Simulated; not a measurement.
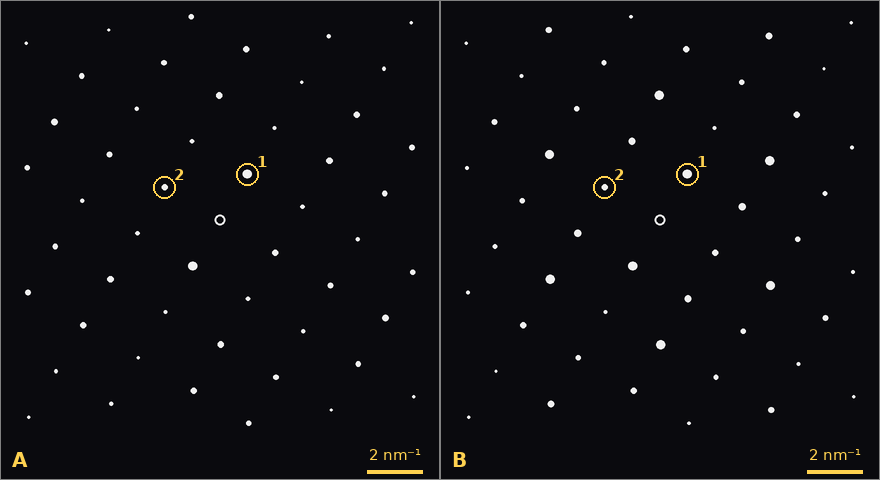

Kinematic electron diffraction patterns (200 kV, B = 0.5 Å², same scale) along [111] of the run's own cell, for the start and the end of one relaxation of Ga5H9 with the program, DFT, PAW plane waves, r2scan. k mesh 5×5×5. The start is a generated model structure, and the relaxation ends in the nearest stationary point of its symmetry, not necessarily the ground state. Spot 1 is -1 0 1 and spot 2 is 0 -1 1 in both.

Start structure:

```yaml
crystal:
  lattice:
    - [0.00000, 0.00000, 6.35081]
    - [4.22600, -4.22600, 3.17541]
    - [4.22600, 4.22600, -3.17541]
  atoms:
    - { symbol: Ga, position: [0.20200, 0.00000, 0.00000] }
    - { symbol: H, position: [0.09200, 0.32800, 0.32800] }
    - { symbol: H, position: [0.42000, 0.67200, 0.32800] }
    - { symbol: H, position: [0.09200, 0.67200, 0.67200] }
    - { symbol: H, position: [0.76400, 0.32800, 0.67200] }
    - { symbol: H, position: [0.42700, 0.00000, 0.00000] }
    - { symbol: Ga, position: [0.00000, 0.17500, 0.17500] }
    - { symbol: Ga, position: [0.17500, 0.82500, 0.17500] }
    - { symbol: Ga, position: [0.00000, 0.82500, 0.82500] }
    - { symbol: Ga, position: [0.82500, 0.17500, 0.82500] }
    - { symbol: H, position: [0.97100, 0.00000, 0.27200] }
    - { symbol: H, position: [0.97100, 0.72800, 0.00000] }
    - { symbol: H, position: [0.69900, 0.00000, 0.72800] }
    - { symbol: H, position: [0.69900, 0.27200, 0.00000] }
```

Which pattern belongs to the start structure, and which to the relaxed one?

Answer. A is the start: its cell gives d(1) = 5.077 Å, d(2) = 4.226 Å and an angle of 90.0°. The spot positions hardly differ, so the intensities decide: those computed from the start structure match A, and B is the relaxed structure.

Name reflections whose intensity changes strongly on relaxation.

Answer. 3 0 -3 goes from 0.61 to 10 % of the strongest spot; 1 -1 0 goes from 4.7 to 38 % of the strongest spot; 0 2 -2 goes from 13 to 80 % of the strongest spot.

Summarise the relaxation behind the change.

Answer. The cell was held fixed; with the mean shift removed, the atoms moved by up to 0.79 Å relative to the cell; the space group stayed I4mm (No. 107); the free energy fell by 870 meV an atom.

Cost: the run behind this (14 atoms in its input) needed 3.3 min (wall time) on 2 threads (processor not recorded). Command: `dft run input.yaml --threads 2 --pin off --max-ram 2560MiB --backend cpu --events-out ev --progress --plain --runs-dir out`. The program was a development build.
